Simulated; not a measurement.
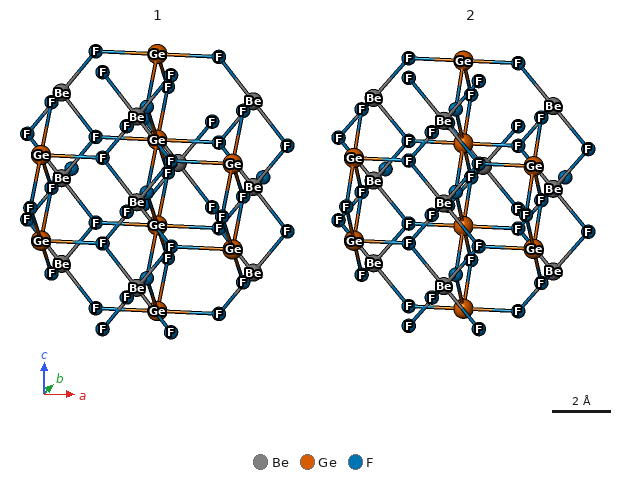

Two geometries of crystalline BeGeF4 (a generated structure, set up in Cmmm) (coarse preliminary run), drawn at one scale. One is the start of a relaxation, the other its converged end. The picture is a ball-and-stick view of the atoms within 5.0 Å of the atom that moves most (axes of the conventional cell (2 times the calculation's cell)), seen slightly off an axis. Lengths and directions refer to the drawn axes.

The calculation used DFT PBE, scalar-relativistic, plane waves, PAW. Settings: plane-wave cutoff 420 eV; k-point mesh 4 × 4 × 6; occupations gaussian; smearing width 0.1 eV; no spin polarisation; cell and atoms relaxed; force threshold 0.04 eV/Å; at most 70 steps.

Which one is relaxed?

Structure 1 is the relaxed one. The largest moves relative to the cell, 0.41 Å, are those of F atoms. Be and Ge stay in place. The volume changes by +15.8 %, with a 6.380 → 6.805 Å (+6.7 %), b 6.380 → 6.683 Å (+4.7 %), c 2.932 → 3.038 Å (+3.6 %). Near-neighbour distances that change, for instance: F–Ge 1.923 → 2.289 Å, Be–F 1.946 → 1.629 Å, F–Ge 1.946 → 2.187 Å, Be–F 1.923 → 1.946 Å. Among the angles between lasting bonds that change: F–Be–F 80.6° → 77.3°, F–Be–F 99.4° → 102.7°, Be–F–Be 99.4° → 102.7°. The space group stays Cmmm (No. 65). Over 8 accepted moves (10 points after the start) the energy falls by 623 meV per atom. The largest force component goes from 6.5 to 0.0051 eV/Å. Pressure: 38.53 GPa at the start and 0.09 GPa at the end. At 2 points the geometry stayed and the basis and grid were re-selected for the new cell (energy shift of 14.3 meV per atom at most each time).

The PBE cell relaxation behind this (6 atoms in its input) took 42 s (wall time) on one thread of Intel Xeon at 2.7 GHz, with a peak memory of 0.39 GiB. Launch command: `dft run input.yaml --threads 1 --pin off --max-ram 2560MiB --backend cpu --events-out ev --progress --plain --runs-dir out`. The host was shared with other jobs. The program was a development build.
